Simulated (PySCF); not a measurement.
C2H5Cl2FSi

The calculation's input:

```
{"job": {"kind": "nmr", "xc": "PBE0", "basis": "pcSseg-1"}, "charge": 0, "multiplicity": 1}
F     -2.630024     0.467022     0.277440
C     -1.454190    -0.218421     0.374986
Cl    -1.644582    -1.769352    -0.492811
Si    -0.016068     0.764546    -0.457962
C      1.557179    -0.259817    -0.119163
Cl     1.800562    -0.306050     1.651867
H     -1.322249    -0.460720     1.433064
H     -0.293892     0.824809    -1.890241
H      0.072126     2.066727     0.198889
H      2.450261     0.185793    -0.547477
H      1.486302    -1.291867    -0.454555
```

Launched as:

```sh
OMP_NUM_THREADS=1 python probes_run.py task.json out
```

Geometry: GFN2-xTB.

Level of theory: PBE0/pcSseg-1, SCF density, gas phase, non-relativistic in PySCF 2.14.0.

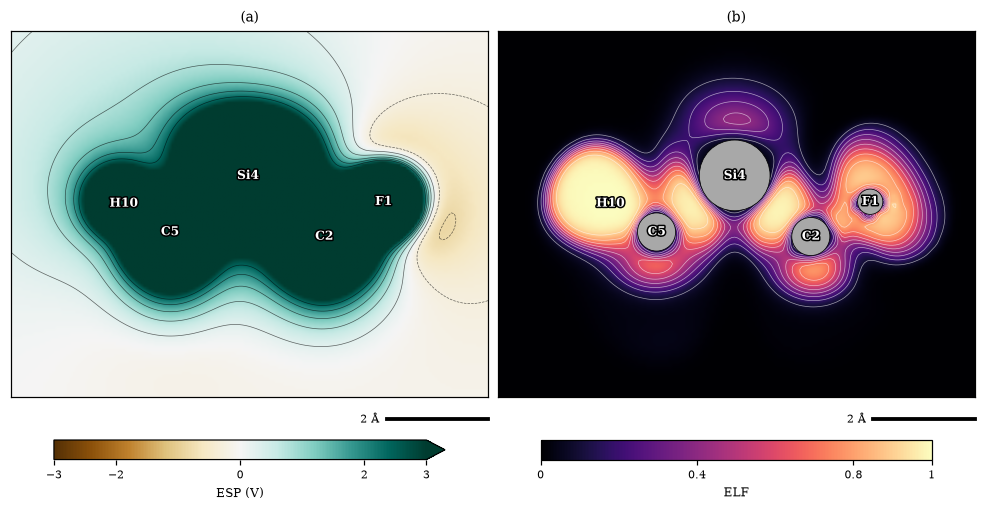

Figure 1. (a) electrostatic potential; (b) ELF on the plane of atoms Si4, C5 and H10. Grey discs cover the atomic cores in the ELF map.

**Read the bonding off the picture.**

The plane passes through F, C, Si and H nuclei. C–F (1.36 Å): the ELF peaks at about 0.85 between the atoms; a shared but strongly polarised pair. C–Si (1.91 Å): the ELF peaks at about 0.95 between the atoms; a shared electron pair. C–H (1.09 Å): the ELF climbs to about 1 towards the hydrogen, as it does in any bond to H: a covalent bond by its length. The ELF also peaks beside F1, away from the bonds: lone-pair regions. In this plane, outside the dense part of the molecule, the potential is most negative (−0.9 V) near F1.

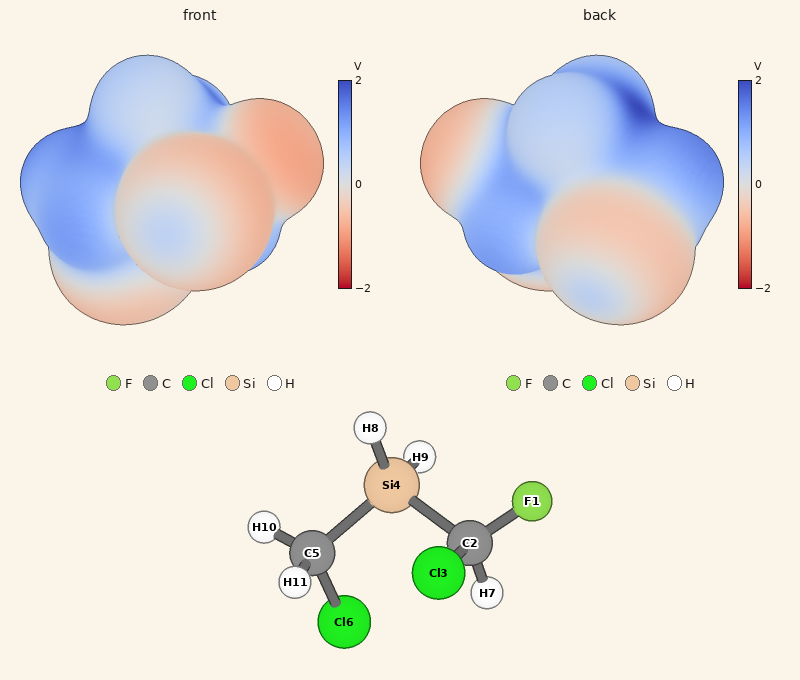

Figure 2. The molecular electrostatic potential painted on the density surface at 0.002 e/bohr³, seen from the front and from behind; red is negative and blue positive. The bare structure is drawn below in the same view.

**Describe the electrostatic potential map.**

The most negative region (about −0.8 V) lies over F1, the most positive (about +1.8 V) over Si4. Cl3 shows a σ-hole: about +0.4 V at the tip opposite its bond, against about −0.2 V on its flanks. Cl6 shows a σ-hole: about +0.4 V at the tip opposite its bond, against about −0.1 V on its flanks.

**What dipole moment does the calculation give?**

Its dipole moment is 2.17 D.

Timing: the PBE0/pcSseg-1 NMR shielding run behind this (11 atoms in its input) took 39 s of wall time on one thread of Arm Neoverse N1, with a peak memory of 0.71 GiB. The host was shared with other jobs, which can slow a run.
